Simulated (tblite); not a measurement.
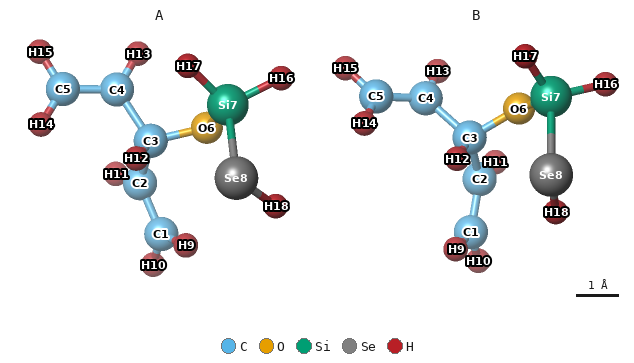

Two geometries of C5H10OSeSi, drawn at one scale. One is the start of a relaxation, the other its converged end. A ball-and-stick model, seen at a tilt.

Computed with GFN2-xTB geometry optimisation, gas phase (tblite 0.8.0). 

Q: Which of the two is the end point?

A: Structure B is the relaxed one. The energy falls by 15.5 kcal/mol in 129 geometry steps. The atom that moves furthest after the best rigid fit is H11 (1.55 Å). By element the largest moves are H 1.55 Å, C 0.56 Å, O 0.53 Å, Si 0.25 Å, Se 0.14 Å. Among the contacts that change: O6–Si7 1.744 → 1.607 Å, Se8–H18 1.544 → 1.435 Å, C1–C2 1.350 → 1.319 Å, C3–C4 1.529 → 1.502 Å. Bond angles that change, for instance: C3–O6–Si7 110.5° → 129.9°, O6–Si7–H16 108.9° → 101.0°, H16–Si7–H17 109.7° → 117.3°. Among other motions, groups turn about C2–C3 by about 60°, C3–C4 by about 35°, O6–Si7 by about 30°. The run took 2 s on 1 thread of Arm Neoverse N1, with other jobs on the host.
